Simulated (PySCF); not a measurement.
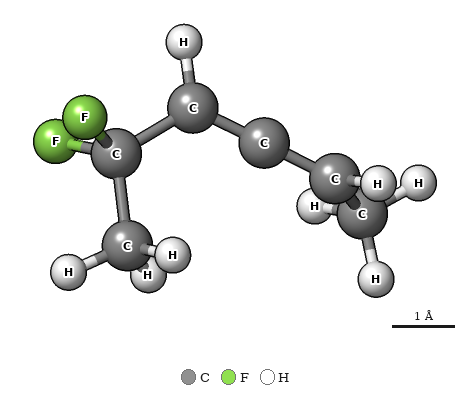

**Figure 1.** The input geometry (ball-and-stick view, seen at a tilt).

## C$_{6}$H$_{8}$F$_{2}$: NMR shielding calculation

The run: NMR shielding calculation of C$_{6}$H$_{8}$F$_{2}$, SMILES CC=C=CC(C)(F)F. Method and program: GIAO PBE0/pcSseg-1 NMR shielding, non-relativistic, gas phase (PySCF 2.14.0).

The geometry comes from this level: GFN2-xTB. Figures and captions count atoms from 1; the log counts them from 0 in places.

Input:
```
{"job": {"kind": "nmr", "xc": "PBE0", "basis": "pcSseg-1"}, "charge": 0, "multiplicity": 1}
C      2.175418    -1.383853     0.673464
C      1.182012    -0.389674     1.190649
C      0.597057     0.506465     0.461016
C      0.015665     1.392449    -0.288649
C     -1.285339     1.156041    -1.007273
C     -1.912705    -0.206216    -0.785882
F     -2.178946     2.136584    -0.652817
F     -1.093026     1.359047    -2.352788
H      3.127809    -1.256896     1.186160
H      1.822128    -2.395530     0.868529
H      2.328969    -1.259003    -0.394885
H      0.964427    -0.441754     2.249980
H      0.436971     2.376877    -0.441051
H     -2.117903    -0.341243     0.271982
H     -1.228681    -0.976856    -1.128119
H     -2.841454    -0.267491    -1.348391
```

The first line tells a small driver script what to run in PySCF; the rest is the geometry in Å.

Run on 1 CPU thread, shared host.

Launched with:
```bash
OMP_NUM_THREADS=1 python <driver script> task.json out
```

Output:
```
coarse grid: 13648 points
cycle   1  E = -432.4074607496  dE =  1.021e+00  |g| = 7.496e-01  |ddm| = 3.679e+00
cycle   2  E = -432.3319971283  dE =  7.546e-02  |g| = 1.052e+00  |ddm| = 1.072e+00
cycle   3  E = -432.5086758229  dE = -1.767e-01  |g| = 1.023e-01  |ddm| = 6.527e-01
cycle   4  E = -432.5107706823  dE = -2.095e-03  |g| = 4.179e-02  |ddm| = 1.138e-01
cycle   5  E = -432.5111508968  dE = -3.802e-04  |g| = 1.580e-02  |ddm| = 4.151e-02
cycle   6  E = -432.5112121628  dE = -6.127e-05  |g| = 2.854e-03  |ddm| = 1.486e-02
cycle   7  E = -432.5112140649  dE = -1.902e-06  |g| = 6.218e-04  |ddm| = 2.949e-03
final grid: 133432 points
cycle   8  E = -432.5739369510  dE = -4.894e-05  |g| = 8.548e-03  |ddm| = 3.913e-02
cycle   9  E = -432.5739300828  dE =  6.868e-06  |g| = 1.086e-02  |ddm| = 1.437e-02
cycle  10  E = -432.5739537393  dE = -2.366e-05  |g| = 1.199e-03  |ddm| = 7.675e-03
cycle  11  E = -432.5739539752  dE = -2.359e-07  |g| = 2.123e-04  |ddm| = 9.636e-04
cycle  12  E = -432.5739539823  dE = -7.169e-09  |g| = 6.215e-05  |ddm| = 1.675e-04
cycle  13  E = -432.5739539831  dE = -8.026e-10  |g| = 2.495e-05  |ddm| = 7.071e-05
```

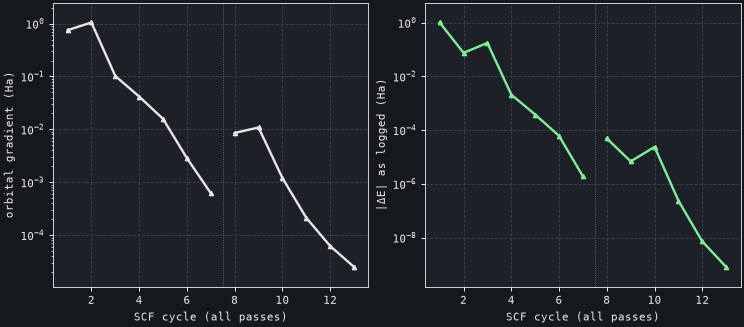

**Figure 2.** Convergence of the self-consistent field: orbital gradient and size of the energy change against the SCF cycle. The dotted line marks the change from a coarse to the final integration grid. The first 7 cycles use a coarse grid, the final grid takes over at cycle 8, and the field converges after 13 cycles in all.

```
converged SCF energy = -432.5739539831

GIAO shielding tensors (ppm)
atom      isotropic    diamagn.    paramagn.     s11        s22        s33       span
  0 C      169.319     248.431     -79.111    161.071    163.168    183.718     22.647
  1 C       89.407     261.731    -172.324     -0.875    104.818    164.278    165.153
  2 C      -29.986     264.087    -294.073    -57.768    -38.684      6.494     64.262
  3 C       88.876     257.866    -168.989     16.296    108.255    142.077    125.781
  4 C       59.024     248.050    -189.026     43.199     53.957     79.917     36.718
  5 C      161.360     250.976     -89.616    146.936    152.686    184.458     37.522
  6 F      276.672     473.253    -196.581    171.188    322.740    336.089    164.900
  7 F      275.784     474.473    -198.690    168.487    323.080    335.784    167.297
  8 H       29.772      27.522       2.251     25.573     27.325     36.420     10.847
  9 H       29.805      29.412       0.393     25.806     27.707     35.902     10.095
 10 H       29.903      30.650      -0.747     26.045     29.383     34.281      8.236
 11 H       26.062      31.728      -5.666     23.298     27.150     27.737      4.439
 12 H       25.968      30.475      -4.507     23.392     26.511     28.000      4.609
 13 H       30.045      31.489      -1.444     26.497     28.715     34.923      8.426
 14 H       30.100      32.160      -2.060     26.302     29.100     34.898      8.596
 15 H       29.802      27.863       1.939     26.282     27.834     35.291      9.009
```

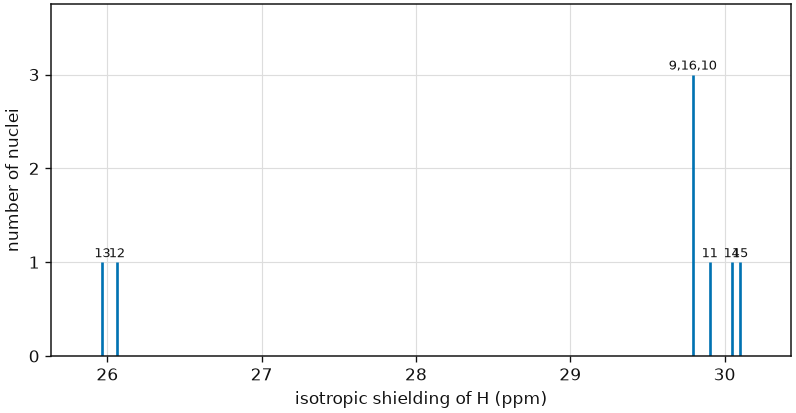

**Figure 3.** Isotropic shieldings of the hydrogen nuclei in this fixed geometry, labelled by atom number; shielding grows to the right, so chemical shift grows to the left. The least shielded is H13 (26.0 ppm), the most shielded H15 (30.1 ppm).

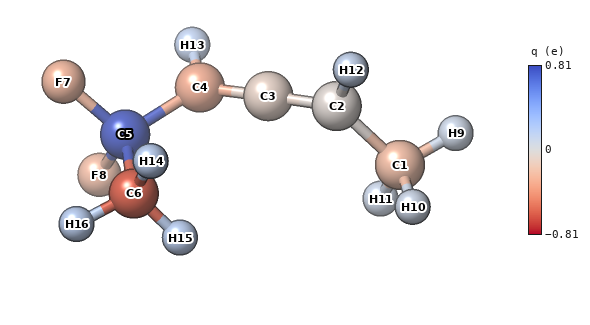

**Figure 4.** ESP-fitted charges, as the colour of each atom (ball-and-stick view, seen at a tilt; atoms are numbered from 1 in the order of the input). By element: C −0.60 to +0.77, F −0.29 and H +0.09 to +0.19 e.

Summary:

```csv
quantity,value
outcome,converged
total energy,−432.573954 hartree
HOMO,−7.73 eV
LUMO,−0.19 eV
dipole moment,3.33 D
"isotropic shielding, C",−30.0 to 169.3 ppm
"isotropic shielding, F",275.8 to 276.7 ppm
"isotropic shielding, H",26.0 to 30.1 ppm
wall time,21 s
peak memory,0.86 GiB
```

Hardware: one thread of Arm Neoverse V1. The machine was shared with other jobs.
